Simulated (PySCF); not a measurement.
## NMR shielding calculation, with input and output: C₄H₈N₂Si

System: C₄H₈N₂Si.
Method: GIAO PBE0/pcSseg-1 NMR shielding, non-relativistic, gas phase (PySCF 2.14.0).

Some settings of this run were made unusual or wrong on purpose. The geometry comes from this level: GFN2-xTB. Figures and captions count atoms from 1; the log counts them from 0 in places.

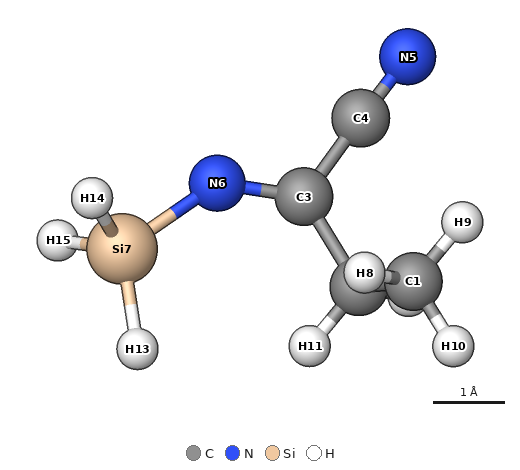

*The input geometry (ball-and-stick view, seen at a tilt; atoms are numbered from 1 in the order of the input).*

Bond lengths as drawn: C–C 1.43 to 1.53 Å, C–H 1.09 Å, C–N 1.15 to 1.26 Å, H–Si 1.46 to 1.47 Å and N–Si 1.72 Å.

Input file:
```
{"job": {"kind": "nmr", "xc": "PBE0", "basis": "pcSseg-1", "pop": false, "grid": 0, "scf": {"max_cycle": 83}}, "charge": 0, "multiplicity": 1}
C     -1.592247    -1.079580    -0.244843
C     -0.688899    -0.484225     0.836960
C     -0.138687     0.835418     0.361265
C     -1.083540     1.911607     0.419851
N     -1.855784     2.755372     0.482061
N      1.006349     1.071249    -0.095758
Si     2.439410     0.180272    -0.406862
H     -1.025214    -1.241497    -1.159551
H     -2.422358    -0.410557    -0.463144
H     -1.995707    -2.032756     0.088393
H      0.142763    -1.158320     1.046357
H     -1.266695    -0.329525     1.751507
H      2.449510    -1.253091    -0.080899
H      2.600307     0.359248    -1.846348
H      3.426377     0.884375     0.404203
```

The first line tells a small driver script what to run in PySCF; the rest is the geometry in Å.

Machine: 1 CPU thread, shared host.

Run as:
```bash
OMP_NUM_THREADS=1 python <driver script> task.json out
```

Output:
```
final grid: 13056 points
cycle   1  E = -555.6048161737  dE =  8.014e-01  |g| = 5.647e-01  |ddm| = 3.559e+00
cycle   2  E = -555.4126282578  dE =  1.922e-01  |g| = 1.120e+00  |ddm| = 1.461e+00
cycle   3  E = -555.6745709749  dE = -2.619e-01  |g| = 1.466e-01  |ddm| = 9.547e-01
cycle   4  E = -555.6787047259  dE = -4.134e-03  |g| = 6.369e-02  |ddm| = 1.464e-01
cycle   5  E = -555.6793771370  dE = -6.724e-04  |g| = 3.218e-02  |ddm| = 6.506e-02
cycle   6  E = -555.6796160606  dE = -2.389e-04  |g| = 3.963e-03  |ddm| = 3.009e-02
cycle   7  E = -555.6796195239  dE = -3.463e-06  |g| = 9.547e-04  |ddm| = 4.704e-03
cycle   8  E = -555.6796197462  dE = -2.223e-07  |g| = 2.000e-04  |ddm| = 1.282e-03
cycle   9  E = -555.6796197559  dE = -9.748e-09  |g| = 6.360e-05  |ddm| = 2.908e-04
cycle  10  E = -555.6796197568  dE = -8.617e-10  |g| = 1.850e-05  |ddm| = 7.570e-05
converged SCF energy = -555.6796197568

GIAO shielding tensors (ppm)
atom      isotropic    diamagn.    paramagn.     s11        s22        s33       span
  0 C      172.894     248.238     -75.343    163.394    170.028    185.260     21.866
  1 C      147.018     250.651    -103.633    125.113    142.644    173.297     48.184
  2 C       21.973     252.718    -230.745    -99.399     47.814    117.504    216.903
  3 C       67.202     262.071    -194.869    -51.753    -36.500    289.859    341.613
  4 N      -36.044     339.862    -375.906   -199.155   -166.420    257.445    456.600
  5 N     -143.215     327.153    -470.367   -551.886   -161.118    283.361    835.247
  6 Si     418.428     880.560    -462.131    388.964    397.320    469.001     80.037
  7 H       30.791      31.063      -0.272     26.491     29.501     36.381      9.891
  8 H       30.016      29.905       0.111     25.889     28.976     35.182      9.293
  9 H       30.393      28.745       1.648     26.484     27.291     37.404     10.920
 10 H       29.259      32.535      -3.276     25.727     28.728     33.321      7.594
 11 H       29.155      30.407      -1.252     26.589     27.509     33.367      6.778
 12 H       26.596      30.142      -3.547     23.121     26.252     30.414      7.293
 13 H       26.567      29.336      -2.769     23.937     25.236     30.527      6.590
 14 H       26.576      28.671      -2.096     23.706     25.223     30.798      7.092
```

Outcome:

| quantity | value |
| --- | --- |
| outcome | converged |
| total energy | −555.679620 hartree |
| HOMO | −7.68 eV |
| LUMO | −2.08 eV |
| dipole moment | 4.27 D |
| isotropic shielding, C | 22.0 to 172.9 ppm |
| isotropic shielding, N | −143.2 to −36.0 ppm |
| isotropic shielding, Si | 418.4 ppm |
| isotropic shielding, H | 26.6 to 30.8 ppm |
| wall time | 9.1 s |
| peak memory | 0.84 GiB |

Diagnosis:

Some settings of this run were drawn to be unusual or wrong; see grid = 0. It converged; results that depend on the unusual settings are not reference values.

Hardware: one thread of AMD EPYC 7R43. The machine was shared with other jobs.
